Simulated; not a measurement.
# C2H10BN (SMILES [BH3-][NH+](C)C) at PBE0/SBKJC-VDZ (density fitting with def2-universal-jkfit, core potential, 1 point charge, xc a 0.5)

What is the energy difference between two shapes of C2H10BN at PBE0/SBKJC-VDZ (density fitting with def2-universal-jkfit, core potential, 1 point charge, xc a 0.5)? 

The calculation is run with an electronic-structure code.

3 further runs of the same task are left out: 2 for a known fault of the program, 1 set aside as unsound or not needed.

## (1) Starting point

The species is C2H10BN (14 atoms), meant as a singlet with charge 0. SMILES: `[BH3-][NH+](C)C`. The shape is that of a PBE0-D4/def2-TZVP optimisation.

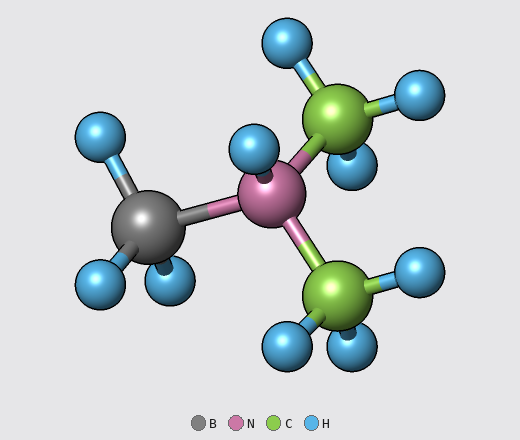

The structure, seen from a chosen angle (boron grey, nitrogen pink, carbon green, hydrogen blue).

## (2) Energy and gradient at PBE0/SBKJC-VDZ (density fitting with def2-universal-jkfit, core potential, 1 point charge, xc a 0.5)

The input, molecule.yaml:

```yaml
crystal:
  periodic: [false, false, false]
  atoms:
    - {symbol: B, position_ang: [-0.849000, 0.448100, -1.167700]}
    - {symbol: "N", position_ang: [0.347700, -0.008700, -0.168600]}
    - {symbol: C, position_ang: [0.512500, 0.931800, 0.946700]}
    - {symbol: C, position_ang: [0.158000, -1.382800, 0.312700]}
    - {symbol: H, position_ang: [-0.854100, -0.365400, -2.069200]}
    - {symbol: H, position_ang: [-1.859600, 0.417600, -0.492600]}
    - {symbol: H, position_ang: [-0.558700, 1.567200, -1.539400]}
    - {symbol: H, position_ang: [1.195800, 0.014700, -0.728300]}
    - {symbol: H, position_ang: [0.694400, 1.926000, 0.543400]}
    - {symbol: H, position_ang: [-0.419000, 0.951900, 1.511600]}
    - {symbol: H, position_ang: [1.335600, 0.630000, 1.599600]}
    - {symbol: H, position_ang: [-0.782200, -1.421100, 0.862100]}
    - {symbol: H, position_ang: [0.980500, -1.690400, 0.963700]}
    - {symbol: H, position_ang: [0.085100, -2.048200, -0.545200]}
basis:
  gaussian:
    orbitals: SBKJC-VDZ.json
    fitting:
      mean_field: def2-universal-jkfit
    point_charges: [{charge: 1, position_ang: [3.6109, -3.1934, -0.1296]}]
hamiltonian:
  xc: {name: PBE0, parameters: {a: 0.5}}
accuracy: high
scf:
  lower_state_search: light
output:
  forces: true
```

The basis set SBKJC-VDZ is read from a file made from the Basis Set Exchange's data (not shown).

Launch:

```
$ dft run molecule.yaml --threads 1 --pin off --max-ram 2610MiB --events-out events.jsonl --progress --plain --runs-dir runs
```

Output:

```text
Warning: RAYON_NUM_THREADS=1 ignored (pool sized by the plan → 1); use --threads N
Functional definition: PBE0
  name "PBE0"
  parameter a = 0.25
  parameter kappa = 0.804
  parameter beta = 0.06672455060314922
  exchange = (1 - a)*pbe_x(kappa = kappa, mu = beta*pi^2/3) + a*exact_x
  correlation = pbe_c(beta = beta)
  with a = 0.5 from the input
482 factors; integrals over basis functions are off by at most 6.8e-2 eV
mean field evaluation 1: about -811.1425 eV, gradient 3.2e1 eV
mean field evaluation 2: about -812.6070 eV, gradient 2.3e1 eV
mean field evaluation 4: about -813.9631 eV, gradient 9.0e-1 eV
mean field evaluation 8: about -813.9654 eV, gradient 2.4e-3 eV
mean field evaluation 16: about -813.9654 eV, gradient 5.2e-8 eV
mean field -813.96541676 eV, -29.9126773404 hartree, gradient 5.2e-8 eV, S^2 0.000000; 0 other end points of the search recorded, 0 dependent functions left out
the calculation of the forces begins
reference -813.96541865 eV, -29.9126774099 hartree; 13, 13 occupied and 39, 39 virtual orbitals, 482 factors
Total energy: -813.96541865 eV, -29.9126774099 hartree
Atom 0 at    -0.849000     0.448100    -1.167700 Å, force    -0.283665     0.127385    -0.122404 eV/Å
Atom 1 at     0.347700    -0.008700    -0.168600 Å, force     0.851840    -0.242746    -0.218537 eV/Å
Atom 2 at     0.512500     0.931800     0.946700 Å, force    -0.147565     0.464977     0.404056 eV/Å
Atom 3 at     0.158000    -1.382800     0.312700 Å, force    -0.295841    -0.245854    -0.135880 eV/Å
Atom 4 at    -0.854100    -0.365400    -2.069200 Å, force    -0.005429    -0.074398    -0.075320 eV/Å
Atom 5 at    -1.859600     0.417600    -0.492600 Å, force    -0.053744    -0.001015    -0.033553 eV/Å
Atom 6 at    -0.558700     1.567200    -1.539400 Å, force    -0.017618    -0.023021    -0.016524 eV/Å
Atom 7 at     1.195800     0.014700    -0.728300 Å, force    -0.114455     0.212552    -0.256745 eV/Å
Atom 8 at     0.694400     1.926000     0.543400 Å, force    -0.042727     0.006546     0.070233 eV/Å
Atom 9 at    -0.419000     0.951900     1.511600 Å, force     0.036821     0.091646     0.017210 eV/Å
Atom 10 at     1.335600     0.630000     1.599600 Å, force     0.044264     0.036411     0.118643 eV/Å
Atom 11 at    -0.782200    -1.421100     0.862100 Å, force     0.045644    -0.132581     0.002806 eV/Å
Atom 12 at     0.980500    -1.690400     0.963700 Å, force     0.123675    -0.055282     0.342238 eV/Å
Atom 13 at     0.085100    -2.048200    -0.545200 Å, force    -0.181924    -0.064491    -0.065478 eV/Å
Dipole moment:     0.688588    -0.183234     0.744431 e Å
```

Wall time 5.1 s (1 thread of Arm Neoverse V1, shared host); peak memory 0.14 GiB.

## (3) The distorted shape

The input, molecule.yaml:

```yaml
crystal:
  periodic: [false, false, false]
  atoms:
    - {symbol: B, position_ang: [-0.784975, 0.468067, -1.208657]}
    - {symbol: "N", position_ang: [0.410663, -0.002200, -0.072772]}
    - {symbol: C, position_ang: [0.517121, 0.886448, 1.007744]}
    - {symbol: C, position_ang: [0.124907, -1.325064, 0.449418]}
    - {symbol: H, position_ang: [-0.875058, -0.357749, -2.101296]}
    - {symbol: H, position_ang: [-1.847767, 0.436206, -0.495444]}
    - {symbol: H, position_ang: [-0.497342, 1.486327, -1.476207]}
    - {symbol: H, position_ang: [1.193487, 0.016902, -0.785425]}
    - {symbol: H, position_ang: [0.769229, 1.976479, 0.635755]}
    - {symbol: H, position_ang: [-0.468066, 1.033190, 1.498586]}
    - {symbol: H, position_ang: [1.341221, 0.630516, 1.592112]}
    - {symbol: H, position_ang: [-0.821885, -1.380677, 0.893937]}
    - {symbol: H, position_ang: [0.983296, -1.622565, 0.969557]}
    - {symbol: H, position_ang: [0.033654, -2.133742, -0.566387]}
basis:
  gaussian:
    orbitals: SBKJC-VDZ.json
    fitting:
      mean_field: def2-universal-jkfit
    point_charges: [{charge: 1, position_ang: [3.6109, -3.1934, -0.1296]}]
hamiltonian:
  xc: {name: PBE0, parameters: {a: 0.5}}
accuracy: high
scf:
  lower_state_search: light
output:
  forces: true
```

The basis set SBKJC-VDZ is read from a file made from the Basis Set Exchange's data (not shown).

Launch:

```
$ dft run molecule.yaml --threads 1 --pin off --max-ram 2610MiB --events-out events.jsonl --progress --plain --runs-dir runs
```

Output:

```text
Warning: RAYON_NUM_THREADS=1 ignored (pool sized by the plan → 1); use --threads N
Functional definition: PBE0
  name "PBE0"
  parameter a = 0.25
  parameter kappa = 0.804
  parameter beta = 0.06672455060314922
  exchange = (1 - a)*pbe_x(kappa = kappa, mu = beta*pi^2/3) + a*exact_x
  correlation = pbe_c(beta = beta)
  with a = 0.5 from the input
482 factors; integrals over basis functions are off by at most 1.1e-1 eV
mean field evaluation 1: about -809.4327 eV, gradient 3.2e1 eV
mean field evaluation 2: about -810.7470 eV, gradient 2.5e1 eV
mean field evaluation 4: about -812.4158 eV, gradient 9.1e-1 eV
mean field evaluation 8: about -812.4158 eV, gradient 4.8e-3 eV
mean field evaluation 16: about -812.4158 eV, gradient 1.0e-7 eV
mean field -812.41584816 eV, -29.8557317445 hartree, gradient 2.6e-8 eV, S^2 0.000000; 0 other end points of the search recorded, 0 dependent functions left out
the calculation of the forces begins
reference -812.41585005 eV, -29.8557318140 hartree; 13, 13 occupied and 39, 39 virtual orbitals, 482 factors
Total energy: -812.41585005 eV, -29.8557318140 hartree
Atom 0 at    -0.784975     0.468067    -1.208657 Å, force    -2.329688    -3.183070     2.337534 eV/Å
Atom 1 at     0.410663    -0.002200    -0.072772 Å, force    -0.386465    -1.067444    -4.538966 eV/Å
Atom 2 at     0.517121     0.886448     1.007744 Å, force    -0.574136     5.737355    -0.433644 eV/Å
Atom 3 at     0.124907    -1.325064     0.449418 Å, force     0.571494    -2.950960    -6.122669 eV/Å
Atom 4 at    -0.875058    -0.357749    -2.101296 Å, force     0.464474    -0.032852     0.166629 eV/Å
Atom 5 at    -1.847767     0.436206    -0.495444 Å, force     0.857189     0.072632    -0.656343 eV/Å
Atom 6 at    -0.497342     1.486327    -1.476207 Å, force     0.973667     3.366259    -1.116083 eV/Å
Atom 7 at     1.193487     0.016902    -0.785425 Å, force    -0.939192    -0.012405     1.655095 eV/Å
Atom 8 at     0.769229     1.976479     0.635755 Å, force    -0.607673    -2.209883     0.493908 eV/Å
Atom 9 at    -0.468066     1.033190     1.498586 Å, force     0.828187    -0.544080     0.032491 eV/Å
Atom 10 at     1.341221     0.630516     1.592112 Å, force     1.162899    -0.583257     2.039374 eV/Å
Atom 11 at    -0.821885    -1.380677     0.893937 Å, force    -1.216413     0.033811     1.137446 eV/Å
Atom 12 at     0.983296    -1.622565     0.969557 Å, force     1.021416    -1.036176     1.920803 eV/Å
Atom 13 at     0.033654    -2.133742    -0.566387 Å, force     0.146539     2.516003     3.118727 eV/Å
Dipole moment:     0.658252    -0.118638     0.666317 e Å
```

Run time: 5.1 s. Hardware: 1 thread of Arm Neoverse V1, shared host; peak memory 0.14 GiB.

## (4) Outcome

Level: PBE0/SBKJC-VDZ (density fitting with def2-universal-jkfit, core potential, 1 point charge, xc a 0.5).

```
                                 quantity         value
                first shape: total energy  -29.91268 Eh
               first shape: dipole moment        4.95 D
    first shape: largest force on an atom    0.912 eV/Å
            distorted shape: total energy  -29.85573 Eh
           distorted shape: dipole moment        4.53 D
distorted shape: largest force on an atom    6.821 eV/Å
   energy change with the atoms displaced      1.550 eV
```

With the atoms displaced the energy rises by 1.55 eV (150 kJ/mol). The first shape isn't relaxed at this level, so the change isn't measured from a minimum. The largest force (first shape) is 0.91 eV/Å: the shape isn't a stationary point for this species at this level. Mulliken charges (first shape) run from -0.59 on B1 to +0.31 on H8; they depend strongly on the basis. Mulliken charges (distorted shape) run from -0.57 on B1 to +0.34 on H8.
